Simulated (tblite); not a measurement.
**Geometry relaxation of C$_{2}$H$_{5}$AuF (charge +1)**

The run: geometry relaxation of C$_{2}$H$_{5}$AuF, charge +1. Method and program: GFN2-xTB geometry optimisation, gas phase (tblite 0.8.0).

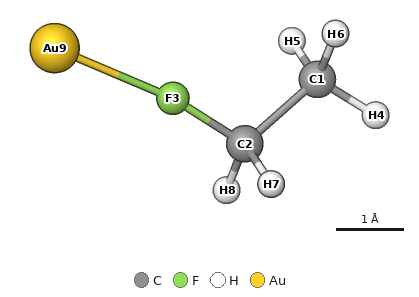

**Figure 1.** The input geometry (ball-and-stick view, seen at a tilt; atoms are numbered from 1 in the order of the input). Sticks mark near contacts. Bond lengths as drawn: Au–F 2.03 Å, C–C 1.53 Å, C–F 1.34 Å and C–H 1.07 to 1.11 Å.

## Results in brief

```json
{"quantity": "outcome", "value": "converged"}
{"quantity": "total energy", "value": "−406.2136 eV"}
{"quantity": "hardware", "value": "1 CPU thread, shared host"}
{"quantity": "peak memory", "value": "0.32 GiB"}
```

## The input
```
{"job": {"kind": "relax", "xc": "GFN2-xTB", "basis": "xTB"}, "charge": 1, "multiplicity": 1}
C      0.781400     0.058700     0.047000
C     -0.739700    -0.103400    -0.052900
F     -1.277200     0.917400    -0.728800
H      1.216800    -0.743600     0.603800
H      1.209700     0.072300    -0.941100
H      1.005000     1.010600     0.542700
H     -1.181800    -0.127900     0.965700
H     -0.978800    -1.047300    -0.533800
Au    -2.366300     2.310200    -1.733800
```

The first line tells a small driver script what to run in tblite; the rest is the geometry in Å.

Command:
```bash
OMP_NUM_THREADS=1 python <driver script> task.json out
```

## Output
```
step      E/eV     max force
  0    -405.92469    4.178
  1    -406.13743    0.871
  2    -406.15818    0.485
  3    -406.17208    0.335
  4    -406.17589    0.228
  5    -406.17893    0.172
  6    -406.18071    0.106
  7    -406.18168    0.111
  8    -406.18222    0.100
  9    -406.18257    0.053
 10    -406.18273    0.033
 11    -406.18284    0.028
 12    -406.18297    0.043
 13    -406.18314    0.054
 14    -406.18336    0.048
 15    -406.18359    0.050
 16    -406.18383    0.055
 17    -406.18413    0.086
 18    -406.18457    0.112
 19    -406.18513    0.114
 20    -406.18579    0.098
 21    -406.18660    0.096
 22    -406.18788    0.143
 23    -406.18999    0.218
 24    -406.19316    0.278
 25    -406.19788    0.268
 26    -406.20266    0.163
 27    -406.20555    0.128
 28    -406.20689    0.203
 29    -406.20905    0.146
 30    -406.21159    0.127
 31    -406.21299    0.085
 32    -406.21351    0.046
 33    -406.21359    0.019
 34    -406.21362    0.013
 35    -406.21363    0.012
 36    -406.21364    0.007
```

## Trajectory as extended XYZ (Å, eV, eV/Å), 11 of the 37 frames kept, from step=0 to step=36
```
9
Properties=species:S:1:pos:R:3:forces:R:3 step=0 energy=-405.92469
C     0.7814    0.0587    0.0470   -0.6720   0.9030  -0.0840
C    -0.7397   -0.1034   -0.0529    1.7990  -2.7230   2.6080
F    -1.2772    0.9174   -0.7288   -1.0860   2.1720  -1.5050
H     1.2168   -0.7436    0.6038    0.0940  -0.3910   0.3020
H     1.2097    0.0723   -0.9411    0.2040  -0.0100  -0.2920
H     1.0050    1.0106    0.5427    0.0670  -0.2820  -0.0780
H    -1.1818   -0.1279    0.9657    0.0450   0.1870  -0.3930
H    -0.9788   -1.0473   -0.5338   -0.2220  -0.0870  -0.3780
Au   -2.3663    2.3102   -1.7338   -0.2290   0.2320  -0.1810
9
Properties=species:S:1:pos:R:3:forces:R:3 step=4 energy=-406.17589
C     0.7829    0.0688    0.0480    0.0040  -0.0440   0.0290
C    -0.6895   -0.1713    0.0059   -0.1400   0.0750  -0.0770
F    -1.2983    0.9545   -0.7569    0.0100  -0.1070   0.0510
H     1.2213   -0.7482    0.6121    0.1380  -0.0350   0.0630
H     1.2134    0.0719   -0.9496    0.0130  -0.0170   0.0040
H     1.0109    1.0069    0.5464    0.0480  -0.0260   0.0320
H    -1.1893   -0.1179    0.9742    0.0470  -0.0100  -0.0010
H    -0.9898   -1.0571   -0.5560    0.0230   0.0240   0.0070
Au   -2.3925    2.3392   -1.7555   -0.1430   0.1410  -0.1070
9
Properties=species:S:1:pos:R:3:forces:R:3 step=7 energy=-406.18168
C     0.7854    0.0634    0.0517   -0.0160  -0.0120   0.0100
C    -0.6938   -0.1706    0.0046    0.0360   0.0330  -0.0110
F    -1.3014    0.9490   -0.7561   -0.0680   0.0690  -0.0550
H     1.2353   -0.7500    0.6183    0.0180   0.0200  -0.0140
H     1.2145    0.0696   -0.9482    0.0020  -0.0270   0.0510
H     1.0168    1.0024    0.5502    0.0140  -0.0540   0.0050
H    -1.1864   -0.1178    0.9770    0.0210  -0.0230  -0.0280
H    -0.9895   -1.0570   -0.5588    0.0090   0.0160   0.0320
Au   -2.4119    2.3580   -1.7700   -0.0170  -0.0220   0.0100
9
Properties=species:S:1:pos:R:3:forces:R:3 step=11 energy=-406.18284
C     0.7853    0.0617    0.0531    0.0120   0.0080  -0.0040
C    -0.6924   -0.1671    0.0028   -0.0080   0.0110  -0.0070
F    -1.3085    0.9539   -0.7608    0.0100  -0.0150   0.0120
H     1.2392   -0.7497    0.6186   -0.0220  -0.0160   0.0020
H     1.2164    0.0655   -0.9441    0.0230  -0.0110  -0.0110
H     1.0205    0.9971    0.5531    0.0170   0.0090   0.0180
H    -1.1841   -0.1192    0.9747   -0.0070   0.0170  -0.0010
H    -0.9885   -1.0547   -0.5568   -0.0010   0.0080  -0.0120
Au   -2.4189    2.3594   -1.7719   -0.0230  -0.0110   0.0030
9
Properties=species:S:1:pos:R:3:forces:R:3 step=14 energy=-406.18336
C     0.7881    0.0630    0.0529   -0.0080  -0.0180   0.0080
C    -0.6909   -0.1641    0.0016   -0.0070   0.0270  -0.0180
F    -1.3116    0.9562   -0.7626    0.0390  -0.0200   0.0190
H     1.2346   -0.7531    0.6186   -0.0190  -0.0060   0.0030
H     1.2236    0.0601   -0.9436   -0.0040   0.0240   0.0300
H     1.0273    0.9954    0.5594    0.0050  -0.0230  -0.0320
H    -1.1847   -0.1155    0.9726    0.0090   0.0140  -0.0050
H    -0.9882   -1.0511   -0.5587    0.0100   0.0090  -0.0060
Au   -2.4291    2.3561   -1.7716   -0.0250  -0.0070   0.0000
9
Properties=species:S:1:pos:R:3:forces:R:3 step=18 energy=-406.18457
C     0.7915    0.0605    0.0550    0.0020  -0.0140   0.0080
C    -0.6895   -0.1521   -0.0048    0.0080  -0.0410   0.0240
F    -1.3068    0.9615   -0.7647    0.0260   0.0930  -0.0560
H     1.2176   -0.7650    0.6210    0.0170  -0.0260   0.0250
H     1.2392    0.0556   -0.9348   -0.0170   0.0120  -0.0200
H     1.0442    0.9860    0.5646   -0.0130   0.0150   0.0010
H    -1.1830   -0.1028    0.9660    0.0020  -0.0040   0.0110
H    -0.9843   -1.0397   -0.5647   -0.0080  -0.0120  -0.0040
Au   -2.4599    2.3430   -1.7689   -0.0170  -0.0220   0.0100
9
Properties=species:S:1:pos:R:3:forces:R:3 step=22 energy=-406.18788
C     0.8023    0.0466    0.0646    0.0190   0.0150  -0.0020
C    -0.6817   -0.1307   -0.0160   -0.0030   0.0730  -0.0450
F    -1.2726    1.0056   -0.7868    0.1270  -0.0520   0.0390
H     1.1792   -0.8028    0.6349    0.0760   0.0690  -0.0400
H     1.2698    0.0487   -0.9164   -0.0390  -0.0920  -0.0210
H     1.0804    0.9637    0.5765   -0.0560  -0.0150   0.0830
H    -1.1791   -0.0700    0.9524   -0.0380  -0.0080  -0.0370
H    -0.9790   -1.0135   -0.5829   -0.0610   0.0380   0.0090
Au   -2.5502    2.2995   -1.7577   -0.0250  -0.0280   0.0130
9
Properties=species:S:1:pos:R:3:forces:R:3 step=25 energy=-406.19788
C     0.8181    0.0307    0.0773   -0.0810  -0.0030  -0.0170
C    -0.6730   -0.0924   -0.0378    0.0500   0.0330  -0.0050
F    -1.1823    1.0787   -0.8210    0.0620  -0.2210   0.1390
H     1.1494   -0.8408    0.6470    0.0930   0.1490  -0.0840
H     1.2913    0.0217   -0.9048   -0.0130  -0.0380   0.1470
H     1.1030    0.9383    0.6104   -0.0100  -0.1470  -0.0440
H    -1.1837   -0.0319    0.9252   -0.0550   0.1110  -0.1030
H    -0.9902   -0.9722   -0.6020   -0.0470   0.1580  -0.0600
Au   -2.6637    2.2149   -1.7257    0.0010  -0.0420   0.0260
9
Properties=species:S:1:pos:R:3:forces:R:3 step=29 energy=-406.20905
C     0.8209    0.0216    0.0833    0.0150  -0.0390   0.0220
C    -0.6668   -0.0656   -0.0515   -0.0410  -0.0330   0.0150
F    -1.1318    1.1006   -0.8282   -0.1040   0.0810  -0.0630
H     1.1383   -0.8514    0.6457    0.0910  -0.0590   0.0580
H     1.3099    0.0007   -0.8853    0.0250   0.0230  -0.0340
H     1.1200    0.9113    0.6281    0.0220   0.0340   0.0000
H    -1.1948    0.0071    0.8980   -0.0460   0.0650   0.0330
H    -1.0016   -0.9295   -0.6232   -0.0330  -0.0040  -0.0840
Au   -2.7250    2.1521   -1.6982    0.0700  -0.0690   0.0520
9
Properties=species:S:1:pos:R:3:forces:R:3 step=32 energy=-406.21351
C     0.8238    0.0113    0.0894    0.0140  -0.0020   0.0050
C    -0.6661   -0.0537   -0.0577   -0.0060   0.0350  -0.0290
F    -1.1104    1.1265   -0.8411   -0.0010  -0.0220   0.0160
H     1.1409   -0.8643    0.6512    0.0040  -0.0220   0.0250
H     1.3214   -0.0074   -0.8762   -0.0170   0.0040  -0.0150
H     1.1304    0.8985    0.6360   -0.0020   0.0120   0.0050
H    -1.2074    0.0386    0.8844    0.0080  -0.0030  -0.0100
H    -1.0130   -0.9036   -0.6455   -0.0040   0.0010   0.0010
Au   -2.7507    2.1010   -1.6718    0.0020  -0.0020   0.0020
9
Properties=species:S:1:pos:R:3:forces:R:3 step=36 energy=-406.21364
C     0.8246    0.0107    0.0901   -0.0010   0.0020  -0.0010
C    -0.6659   -0.0518   -0.0594    0.0010  -0.0060   0.0030
F    -1.1090    1.1265   -0.8407   -0.0010   0.0030  -0.0020
H     1.1404   -0.8657    0.6530   -0.0020   0.0040   0.0030
H     1.3201   -0.0071   -0.8769   -0.0020  -0.0030  -0.0010
H     1.1304    0.8988    0.6362    0.0020  -0.0010   0.0010
H    -1.2067    0.0392    0.8829    0.0020  -0.0010  -0.0010
H    -1.0134   -0.9025   -0.6460    0.0010   0.0020  -0.0030
Au   -2.7514    2.0989   -1.6705    0.0000   0.0000   0.0010
```

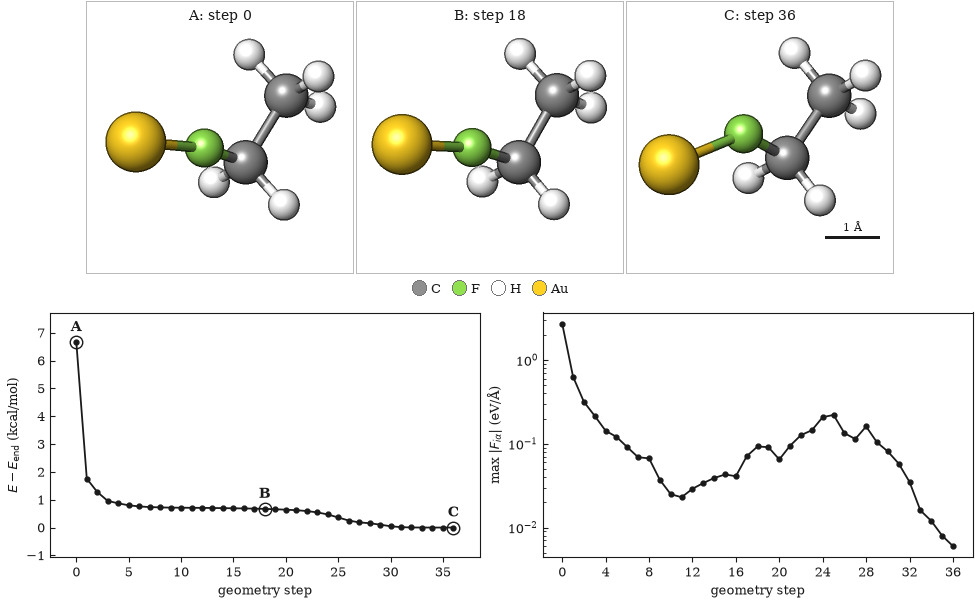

**Figure 2.** Frames of the relaxation (ball-and-stick view, seen at a tilt) above the curves, on which the letters mark them (steps are counted from 0).

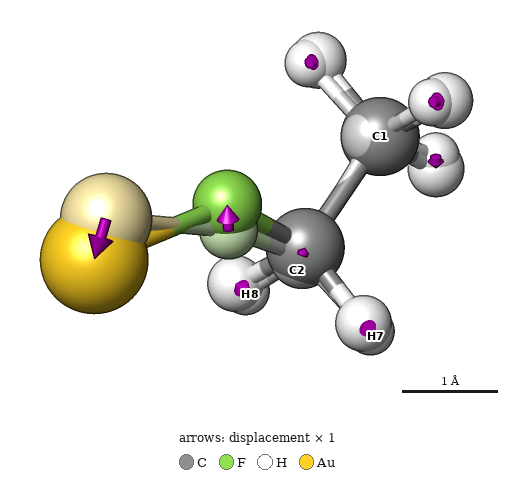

**Figure 3.** Start (faint) and end (solid) with the displacements as pink arrows, at true length (ball-and-stick view, seen at a tilt). The two geometries are laid on each other by the best rigid fit. After 36 geometry steps the energy has fallen by 6.66 kcal/mol. Largest force component: 2.7 eV/Å at the start, 0.006 eV/Å at the end. The largest move after the best rigid fit is that of Au9, 0.45 Å. Largest moves by element: Au 0.45 Å, F 0.29 Å, H 0.19 Å, C 0.09 Å. Distances before and after: C2–F3 1.337 → 1.482 Å, F3–Au9 2.034 → 2.081 Å, C1–C2 1.533 → 1.499 Å, C2–H7 1.111 → 1.090 Å. Among the angles that change: C2–F3–Au9 171.1° → 144.9°, F3–C2–H8 110.6° → 104.0°, F3–C2–H7 108.7° → 103.9°. (Atoms are counted from 1 in the order of the input.)

Timing: the GFN2-xTB geometry optimisation behind this (9 atoms in its input) took 0.13 s of wall time on one thread of Arm Neoverse V1. The machine was shared with other jobs.
